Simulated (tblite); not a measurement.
Run report: C2H4AsGe, geometry relaxation (part 1 of 2)

- system: C2H4AsGe, multiplicity 2, SMILES [C]#[C][GeH2][AsH2]
- method: GFN2-xTB geometry optimisation, gas phase (tblite 0.8.0)

It belongs to a series of runs on one base structure; here: H removed from sp C.

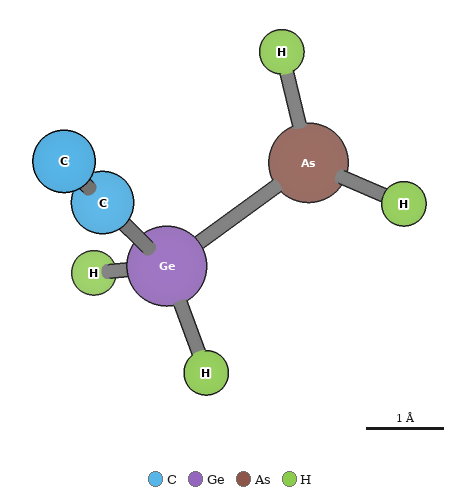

**Figure 1.** The structure as given in the input (ball-and-stick view, seen at a tilt). Sticks mark near contacts. Bond lengths as drawn: As–Ge 2.40 Å, As–H 1.57 to 1.60 Å, C–C 1.21 Å, C–Ge 1.90 Å and Ge–H 1.54 Å.

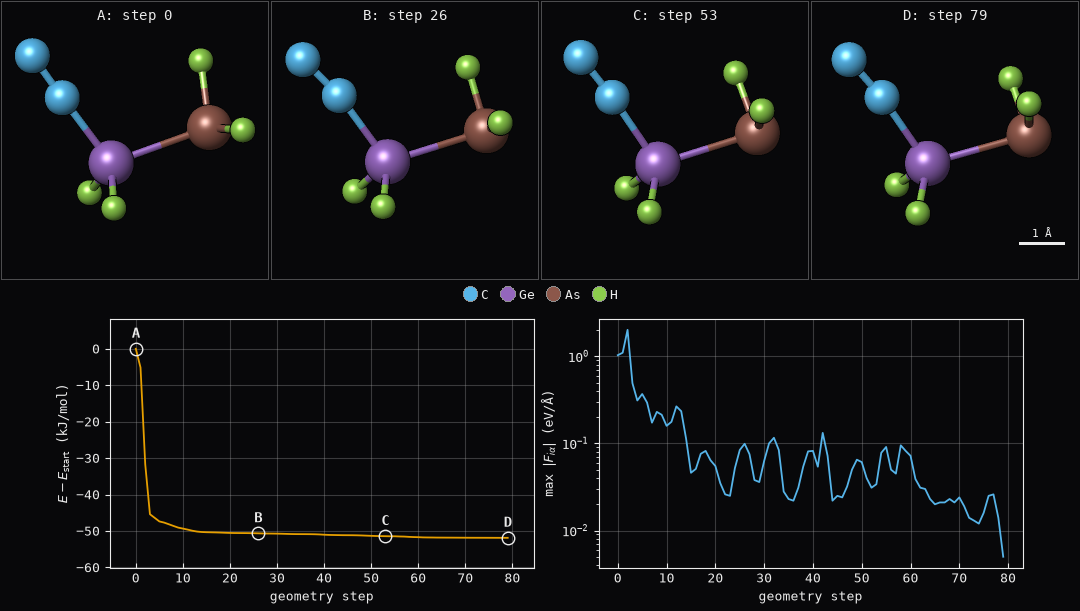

**Figure 2.** Frames of the relaxation (ball-and-stick view, seen on its broad side) above the curves, on which the letters mark them (steps are counted from 0).

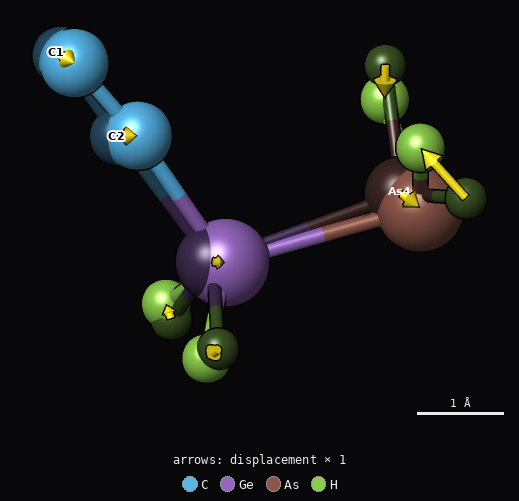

**Figure 3.** Start (faint) and end (solid) with the displacements as yellow arrows, at true length (ball-and-stick view, seen on its broad side). The two geometries are laid on each other by the best rigid fit. The atom that moves furthest after the best rigid fit is H8 (0.80 Å). By element the largest moves are H 0.80 Å, As 0.30 Å, C 0.26 Å, Ge 0.16 Å. Among the contacts that change: As4–H8 1.598 → 1.500 Å, As4–H7 1.575 → 1.500 Å, Ge3–H5 1.544 → 1.523 Å, C2–Ge3 1.904 → 1.922 Å. Among the angles that change: H7–As4–H8 108.5° → 89.7°, Ge3–As4–H7 104.8° → 91.0°, As4–Ge3–H5 106.1° → 114.8°. The energy falls by 51.9 kJ/mol in 79 geometry steps. The largest force component goes from 1 to 0.005 eV/Å. (Atoms are counted from 1 in the order of the input.)

These pictures come from the run below.

### Input
```
{"job": {"kind": "relax", "xc": "GFN2-xTB", "basis": "xTB"}, "charge": 0, "multiplicity": 2}
C     -1.679400     2.360700     0.165800
C     -1.312800     1.212300     0.092900
Ge    -0.689800    -0.584800    -0.000800
As     1.680400    -0.573400    -0.389900
H     -1.316500    -1.340100    -1.192100
H     -0.977500    -1.321400     1.318500
H      1.966100     0.810100    -1.085500
H      2.338500    -0.554000     1.066600
```

The first line tells a small driver script what to run in tblite; the rest is the geometry in Å.

Launched with:
```bash
OMP_NUM_THREADS=1 python <driver script> task.json out
```

### Log
```
step      E/eV     max force
  0    -283.17663    1.207
  1    -283.23009    1.189
  2    -283.50513    2.141
  3    -283.64723    0.583
  4    -283.65746    0.401
  5    -283.66774    0.377
  6    -283.67099    0.299
  7    -283.67570    0.205
  8    -283.68058    0.236
  9    -283.68528    0.217
 10    -283.68808    0.173
 11    -283.69097    0.201
 12    -283.69416    0.267
 13    -283.69653    0.236
 14    -283.69784    0.114
 15    -283.69842    0.065
 16    -283.69871    0.057
 17    -283.69904    0.079
 18    -283.69948    0.092
 19    -283.70002    0.082
 20    -283.70050    0.062
 21    -283.70074    0.038
 22    -283.70083    0.027
 23    -283.70090    0.030
 24    -283.70102    0.052
 25    -283.70124    0.086
 26    -283.70159    0.103
 27    -283.70196    0.079
 28    -283.70218    0.038
 29    -283.70231    0.039
 30    -283.70250    0.075
 31    -283.70280    0.114
 32    -283.70321    0.129
 33    -283.70358    0.091
 34    -283.70378    0.029
 35    -283.70385    0.024
 36    -283.70390    0.024
 37    -283.70400    0.040
 38    -283.70422    0.062
 39    -283.70471    0.084
 40    -283.70554    0.090
 41    -283.70610    0.067
 42    -283.70638    0.150
 43    -283.70663    0.078
 44    -283.70684    0.031
 45    -283.70692    0.030
 46    -283.70699    0.028
 47    -283.70723    0.035
 48    -283.70762    0.051
 49    -283.70818    0.065
 50    -283.70870    0.063
 51    -283.70917    0.047
 52    -283.70949    0.036
 53    -283.70973    0.042
 54    -283.70998    0.092
 55    -283.70997    0.095
 56    -283.71052    0.062
 57    -283.71082    0.057
 58    -283.71164    0.103
 59    -283.71220    0.090
 60    -283.71252    0.078
 61    -283.71314    0.046
 62    -283.71335    0.034
 63    -283.71345    0.033
 64    -283.71367    0.023
 65    -283.71372    0.021
 66    -283.71380    0.021
 67    -283.71384    0.023
 68    -283.71391    0.028
 69    -283.71398    0.025
 70    -283.71406    0.030
 71    -283.71414    0.024
 72    -283.71417    0.015
 73    -283.71419    0.014
 74    -283.71421    0.015
 75    -283.71425    0.017
 76    -283.71430    0.027
 77    -283.71435    0.028
 78    -283.71437    0.015
 79    -283.71438    0.005
```

### Trajectory as extended XYZ (Å, eV, eV/Å), 56 of the 80 frames kept, from step=0 to step=79
```
8
Properties=species:S:1:pos:R:3:forces:R:3 step=0 energy=-283.17663
C    -1.6794    2.3607    0.1658    0.0630  -0.5350  -0.0250
C    -1.3128    1.2123    0.0929   -0.1820   0.6470   0.0160
Ge   -0.6898   -0.5848   -0.0008    0.4110   0.0480   0.1200
As    1.6804   -0.5734   -0.3899    0.6430  -0.6590  -0.4300
H    -1.3165   -1.3401   -1.1921   -0.0280   0.1290   0.3410
H    -0.9775   -1.3214    1.3185   -0.1550   0.0160  -0.2660
H     1.9661    0.8101   -1.0855   -0.2070  -0.3840   1.0290
H     2.3385   -0.5540    1.0666   -0.5450   0.7380  -0.7850
8
Properties=species:S:1:pos:R:3:forces:R:3 step=1 energy=-283.23009
C    -1.6785    2.3531    0.1654   -0.4480   1.0990   0.0770
C    -1.3154    1.2215    0.0932    0.3560  -1.0880  -0.0840
Ge   -0.6839   -0.5841    0.0009    0.4490   0.1280   0.0720
As    1.6896   -0.5828   -0.3960    0.5560  -0.6370  -0.4140
H    -1.3169   -1.3382   -1.1873   -0.0400   0.1330   0.3310
H    -0.9797   -1.3211    1.3147   -0.1620   0.0140  -0.2290
H     1.9631    0.8046   -1.0708   -0.1960  -0.3560   0.9790
H     2.3307   -0.5435    1.0553   -0.5140   0.7070  -0.7320
8
Properties=species:S:1:pos:R:3:forces:R:3 step=3 energy=-283.64723
C    -1.7040    2.3579    0.1676   -0.1500   0.2330   0.0160
C    -1.3117    1.2309    0.0894    0.3140  -0.4910  -0.0010
Ge   -0.5859   -0.5683    0.0164    0.3950  -0.0220  -0.3900
As    1.8142   -0.7238   -0.4896   -0.4320   0.0170  -0.1610
H    -1.3247   -1.3084   -1.1126   -0.0700   0.1440   0.1270
H    -1.0149   -1.3183    1.2628   -0.0710   0.0290   0.1170
H     1.9195    0.7245   -0.8521   -0.0330   0.0190  -0.0280
H     2.2166   -0.3852    0.8935    0.0480   0.0720   0.3200
8
Properties=species:S:1:pos:R:3:forces:R:3 step=4 energy=-283.65746
C    -1.7041    2.3574    0.1675   -0.0330  -0.0980  -0.0060
C    -1.3088    1.2277    0.0897    0.1870  -0.1390   0.0150
Ge   -0.5839   -0.5693    0.0108    0.3110  -0.0390  -0.2500
As    1.8045   -0.7190   -0.4887   -0.2950   0.0070  -0.0770
H    -1.3254   -1.3074   -1.1133   -0.0790   0.1270   0.1010
H    -1.0147   -1.3179    1.2660   -0.0410   0.0650   0.0360
H     1.9205    0.7273   -0.8595   -0.0420   0.0100   0.0080
H     2.2209   -0.3894    0.9030   -0.0070   0.0660   0.1720
8
Properties=species:S:1:pos:R:3:forces:R:3 step=6 energy=-283.67099
C    -1.7057    2.3476    0.1669    0.0520  -0.2940  -0.0200
C    -1.2964    1.2208    0.0908    0.1000   0.0850   0.0140
Ge   -0.5636   -0.5720   -0.0041   -0.0190  -0.0470   0.0750
As    1.7877   -0.7194   -0.4937    0.0610   0.0410   0.1050
H    -1.3312   -1.2984   -1.1061   -0.0920   0.0760   0.0060
H    -1.0171   -1.3126    1.2668    0.0490   0.1360  -0.1120
H     1.9168    0.7272   -0.8571   -0.0610   0.0150  -0.0140
H     2.2185   -0.3838    0.9120   -0.0910  -0.0110  -0.0540
8
Properties=species:S:1:pos:R:3:forces:R:3 step=7 energy=-283.67570
C    -1.7064    2.3371    0.1663   -0.0080  -0.1020  -0.0060
C    -1.2857    1.2165    0.0915    0.1510  -0.0700  -0.0010
Ge   -0.5528   -0.5744   -0.0082   -0.1450  -0.0350   0.1170
As    1.7845   -0.7211   -0.4943    0.1730   0.0390   0.1020
H    -1.3373   -1.2910   -1.1011   -0.0830   0.0560  -0.0260
H    -1.0173   -1.3053    1.2622    0.0660   0.1190  -0.0950
H     1.9121    0.7260   -0.8520   -0.0630   0.0270  -0.0400
H     2.2120   -0.3784    0.9111   -0.0900  -0.0340  -0.0510
8
Properties=species:S:1:pos:R:3:forces:R:3 step=9 energy=-283.68528
C    -1.7085    2.3084    0.1645   -0.0730   0.1080   0.0100
C    -1.2530    1.2031    0.0929    0.1500  -0.0960  -0.0120
Ge   -0.5410   -0.5820   -0.0113   -0.1560  -0.0260  -0.0140
As    1.7871   -0.7203   -0.4889    0.2130  -0.0150  -0.0390
H    -1.3554   -1.2721   -1.0934   -0.0560   0.0150  -0.0620
H    -1.0132   -1.2833    1.2491    0.0220  -0.0150   0.0930
H     1.8986    0.7269   -0.8477   -0.0550   0.0390  -0.0510
H     2.1944   -0.3714    0.9102   -0.0460  -0.0100   0.0750
8
Properties=species:S:1:pos:R:3:forces:R:3 step=10 energy=-283.68808
C    -1.7097    2.2994    0.1640   -0.0480   0.0600   0.0080
C    -1.2402    1.1991    0.0933    0.0950   0.0280  -0.0070
Ge   -0.5425   -0.5853   -0.0119   -0.0560  -0.0350  -0.0850
As    1.7921   -0.7186   -0.4864    0.1480  -0.0290  -0.0850
H    -1.3624   -1.2663   -1.0935   -0.0550  -0.0020  -0.0670
H    -1.0108   -1.2764    1.2471   -0.0070  -0.0660   0.1590
H     1.8936    0.7290   -0.8500   -0.0470   0.0280  -0.0330
H     2.1889   -0.3714    0.9128   -0.0310   0.0160   0.1090
8
Properties=species:S:1:pos:R:3:forces:R:3 step=11 energy=-283.69097
C    -1.7114    2.2916    0.1636   -0.0060  -0.0230   0.0040
C    -1.2266    1.1967    0.0935    0.0290   0.1670  -0.0020
Ge   -0.5455   -0.5893   -0.0140    0.0570  -0.0480  -0.1120
As    1.7995   -0.7171   -0.4852    0.0630  -0.0250  -0.0910
H    -1.3700   -1.2611   -1.0954   -0.0610  -0.0210  -0.0700
H    -1.0085   -1.2714    1.2487   -0.0230  -0.0930   0.1770
H     1.8881    0.7317   -0.8535   -0.0360   0.0080  -0.0090
H     2.1834   -0.3717    0.9177   -0.0250   0.0350   0.1020
8
Properties=species:S:1:pos:R:3:forces:R:3 step=13 energy=-283.69653
C    -1.7164    2.2774    0.1634    0.0540  -0.1070   0.0000
C    -1.1955    1.1977    0.0935   -0.0330   0.2340  -0.0040
Ge   -0.5460   -0.6001   -0.0235    0.1430  -0.0440  -0.0230
As    1.8188   -0.7165   -0.4881   -0.0750   0.0240   0.0110
H    -1.3899   -1.2514   -1.1024   -0.0540  -0.0460  -0.0540
H    -1.0050   -1.2659    1.2603    0.0020  -0.0660   0.0550
H     1.8742    0.7365   -0.8585   -0.0080  -0.0280   0.0210
H     2.1690   -0.3683    0.9307   -0.0280   0.0330  -0.0060
8
Properties=species:S:1:pos:R:3:forces:R:3 step=14 energy=-283.69784
C    -1.7178    2.2741    0.1636    0.0300  -0.0410   0.0040
C    -1.1869    1.2001    0.0932    0.0060   0.1130  -0.0120
Ge   -0.5419   -0.6037   -0.0268    0.0710  -0.0210   0.0200
As    1.8227   -0.7169   -0.4896   -0.0700   0.0300   0.0470
H    -1.3965   -1.2495   -1.1048   -0.0300  -0.0370  -0.0300
H    -1.0044   -1.2659    1.2644    0.0240  -0.0420  -0.0070
H     1.8700    0.7366   -0.8577   -0.0030  -0.0230   0.0140
H     2.1637   -0.3654    0.9332   -0.0280   0.0210  -0.0370
8
Properties=species:S:1:pos:R:3:forces:R:3 step=16 energy=-283.69871
C    -1.7182    2.2722    0.1639    0.0000   0.0320   0.0080
C    -1.1797    1.2030    0.0923    0.0510  -0.0170  -0.0180
Ge   -0.5365   -0.6062   -0.0281   -0.0480   0.0100   0.0180
As    1.8219   -0.7166   -0.4888   -0.0230   0.0020   0.0270
H    -1.4014   -1.2493   -1.1062    0.0100  -0.0160   0.0080
H    -1.0029   -1.2672    1.2654    0.0350  -0.0300  -0.0290
H     1.8671    0.7354   -0.8557   -0.0030   0.0000   0.0000
H     2.1588   -0.3618    0.9325   -0.0210   0.0190  -0.0140
8
Properties=species:S:1:pos:R:3:forces:R:3 step=17 energy=-283.69904
C    -1.7179    2.2719    0.1643    0.0020   0.0320   0.0080
C    -1.1759    1.2045    0.0914    0.0490  -0.0340  -0.0160
Ge   -0.5360   -0.6070   -0.0278   -0.0760   0.0220  -0.0030
As    1.8204   -0.7160   -0.4871   -0.0100  -0.0150  -0.0030
H    -1.4030   -1.2500   -1.1068    0.0240  -0.0060   0.0240
H    -1.0011   -1.2688    1.2649    0.0300  -0.0310  -0.0210
H     1.8661    0.7350   -0.8553   -0.0040   0.0080  -0.0030
H     2.1565   -0.3602    0.9318   -0.0150   0.0240   0.0140
8
Properties=species:S:1:pos:R:3:forces:R:3 step=19 energy=-283.70002
C    -1.7160    2.2719    0.1660    0.0310  -0.0120   0.0040
C    -1.1621    1.2101    0.0877    0.0060  -0.0130  -0.0030
Ge   -0.5406   -0.6079   -0.0272   -0.0610   0.0310  -0.0460
As    1.8154   -0.7147   -0.4825    0.0000  -0.0340  -0.0570
H    -1.4061   -1.2534   -1.1082    0.0320   0.0100   0.0430
H    -0.9934   -1.2770    1.2632    0.0050  -0.0280   0.0030
H     1.8629    0.7347   -0.8555   -0.0060   0.0110  -0.0070
H     2.1489   -0.3543    0.9319   -0.0060   0.0340   0.0640
8
Properties=species:S:1:pos:R:3:forces:R:3 step=20 energy=-283.70050
C    -1.7141    2.2721    0.1670    0.0410  -0.0260   0.0010
C    -1.1547    1.2130    0.0855   -0.0190   0.0040   0.0050
Ge   -0.5448   -0.6076   -0.0277   -0.0200   0.0190  -0.0410
As    1.8125   -0.7147   -0.4811    0.0010  -0.0200  -0.0470
H    -1.4068   -1.2554   -1.1080    0.0180   0.0090   0.0340
H    -0.9889   -1.2826    1.2623   -0.0060  -0.0180   0.0040
H     1.8611    0.7347   -0.8559   -0.0070   0.0040  -0.0100
H     2.1446   -0.3502    0.9334   -0.0090   0.0280   0.0550
8
Properties=species:S:1:pos:R:3:forces:R:3 step=22 energy=-283.70083
C    -1.7116    2.2716    0.1678    0.0260   0.0050   0.0030
C    -1.1504    1.2137    0.0844   -0.0170  -0.0060   0.0060
Ge   -0.5471   -0.6068   -0.0296    0.0190  -0.0070  -0.0010
As    1.8109   -0.7155   -0.4820    0.0090   0.0100   0.0060
H    -1.4069   -1.2558   -1.1062   -0.0070  -0.0020   0.0040
H    -0.9866   -1.2860    1.2614   -0.0050  -0.0040  -0.0090
H     1.8596    0.7346   -0.8561   -0.0060  -0.0040  -0.0160
H     2.1412   -0.3463    0.9358   -0.0180   0.0080   0.0070
8
Properties=species:S:1:pos:R:3:forces:R:3 step=23 energy=-283.70090
C    -1.7106    2.2711    0.1679    0.0150   0.0250   0.0050
C    -1.1500    1.2132    0.0845   -0.0080  -0.0200   0.0040
Ge   -0.5466   -0.6070   -0.0303    0.0170  -0.0120   0.0090
As    1.8112   -0.7156   -0.4824    0.0120   0.0130   0.0200
H    -1.4073   -1.2554   -1.1055   -0.0110  -0.0050  -0.0030
H    -0.9867   -1.2861    1.2609   -0.0020  -0.0020  -0.0130
H     1.8589    0.7345   -0.8564   -0.0050  -0.0030  -0.0170
H     2.1401   -0.3453    0.9366   -0.0190   0.0040  -0.0060
8
Properties=species:S:1:pos:R:3:forces:R:3 step=24 energy=-283.70102
C    -1.7083    2.2706    0.1683    0.0010   0.0520   0.0070
C    -1.1492    1.2123    0.0848    0.0060  -0.0430   0.0020
Ge   -0.5454   -0.6075   -0.0313    0.0110  -0.0160   0.0200
As    1.8119   -0.7154   -0.4825    0.0160   0.0140   0.0360
H    -1.4084   -1.2549   -1.1044   -0.0130  -0.0090  -0.0120
H    -0.9865   -1.2867    1.2599    0.0010   0.0000  -0.0140
H     1.8576    0.7343   -0.8573   -0.0030   0.0010  -0.0180
H     2.1373   -0.3433    0.9380   -0.0190   0.0010  -0.0200
8
Properties=species:S:1:pos:R:3:forces:R:3 step=26 energy=-283.70159
C    -1.6941    2.2725    0.1713   -0.0260   0.0990   0.0110
C    -1.1460    1.2093    0.0855    0.0340  -0.0910   0.0000
Ge   -0.5420   -0.6105   -0.0344   -0.0170  -0.0200   0.0260
As    1.8147   -0.7131   -0.4794    0.0150  -0.0010   0.0520
H    -1.4133   -1.2561   -1.1006   -0.0110  -0.0110  -0.0360
H    -0.9842   -1.2937    1.2540    0.0080   0.0050  -0.0010
H     1.8517    0.7333   -0.8647    0.0040   0.0130  -0.0120
H     2.1223   -0.3323    0.9438   -0.0060   0.0060  -0.0400
8
Properties=species:S:1:pos:R:3:forces:R:3 step=27 energy=-283.70196
C    -1.6830    2.2766    0.1739   -0.0150   0.0700   0.0090
C    -1.1456    1.2080    0.0858    0.0260  -0.0750   0.0040
Ge   -0.5414   -0.6126   -0.0355   -0.0260  -0.0170   0.0120
As    1.8161   -0.7110   -0.4756    0.0020  -0.0130   0.0370
H    -1.4156   -1.2590   -1.0992   -0.0070  -0.0050  -0.0420
H    -0.9820   -1.3008    1.2500    0.0060   0.0090   0.0130
H     1.8484    0.7327   -0.8713    0.0070   0.0120  -0.0020
H     2.1122   -0.3245    0.9473    0.0060   0.0190  -0.0320
8
Properties=species:S:1:pos:R:3:forces:R:3 step=29 energy=-283.70231
C    -1.6727    2.2828    0.1766    0.0240  -0.0230   0.0020
C    -1.1472    1.2075    0.0862   -0.0090  -0.0050   0.0140
Ge   -0.5438   -0.6145   -0.0353   -0.0170  -0.0100  -0.0130
As    1.8162   -0.7095   -0.4708   -0.0190  -0.0130  -0.0060
H    -1.4163   -1.2635   -1.1008    0.0000   0.0060  -0.0300
H    -0.9796   -1.3086    1.2480   -0.0020   0.0130   0.0220
H     1.8472    0.7327   -0.8773    0.0070  -0.0050   0.0120
H     2.1053   -0.3173    0.9489    0.0160   0.0360   0.0000
8
Properties=species:S:1:pos:R:3:forces:R:3 step=30 energy=-283.70250
C    -1.6691    2.2846    0.1775    0.0410  -0.0630  -0.0010
C    -1.1475    1.2070    0.0867   -0.0260   0.0300   0.0160
Ge   -0.5458   -0.6157   -0.0354   -0.0080  -0.0070  -0.0190
As    1.8156   -0.7096   -0.4690   -0.0240  -0.0030  -0.0220
H    -1.4167   -1.2650   -1.1032    0.0040   0.0100  -0.0180
H    -0.9786   -1.3106    1.2486   -0.0080   0.0130   0.0180
H     1.8472    0.7327   -0.8788    0.0040  -0.0190   0.0140
H     2.1040   -0.3138    0.9489    0.0170   0.0380   0.0120
8
Properties=species:S:1:pos:R:3:forces:R:3 step=32 energy=-283.70321
C    -1.6493    2.2878    0.1821    0.0560  -0.1160  -0.0040
C    -1.1470    1.2005    0.0908   -0.0450   0.0900   0.0150
Ge   -0.5508   -0.6228   -0.0387    0.0100  -0.0010  -0.0170
As    1.8132   -0.7097   -0.4622   -0.0160   0.0300  -0.0310
H    -1.4207   -1.2677   -1.1121    0.0120   0.0120   0.0090
H    -0.9759   -1.3160    1.2495   -0.0220   0.0060  -0.0020
H     1.8447    0.7309   -0.8850   -0.0060  -0.0470   0.0080
H     2.0949   -0.2935    0.9509    0.0120   0.0250   0.0210
8
Properties=species:S:1:pos:R:3:forces:R:3 step=33 energy=-283.70358
C    -1.6352    2.2880    0.1851    0.0350  -0.0840   0.0000
C    -1.1461    1.1952    0.0940   -0.0290   0.0720   0.0080
Ge   -0.5519   -0.6277   -0.0418    0.0100   0.0020  -0.0050
As    1.8125   -0.7091   -0.4585   -0.0020   0.0330  -0.0120
H    -1.4241   -1.2680   -1.1158    0.0130   0.0080   0.0130
H    -0.9750   -1.3185    1.2486   -0.0250  -0.0010  -0.0100
H     1.8417    0.7287   -0.8892   -0.0110  -0.0430  -0.0020
H     2.0871   -0.2792    0.9532    0.0090   0.0120   0.0080
```

Cost: the GFN2-xTB geometry optimisation behind this (8 atoms in its input) took 0.48 s on one thread of Arm Neoverse N1, with a peak memory of 0.18 GiB. The host was shared, so the time is rough.
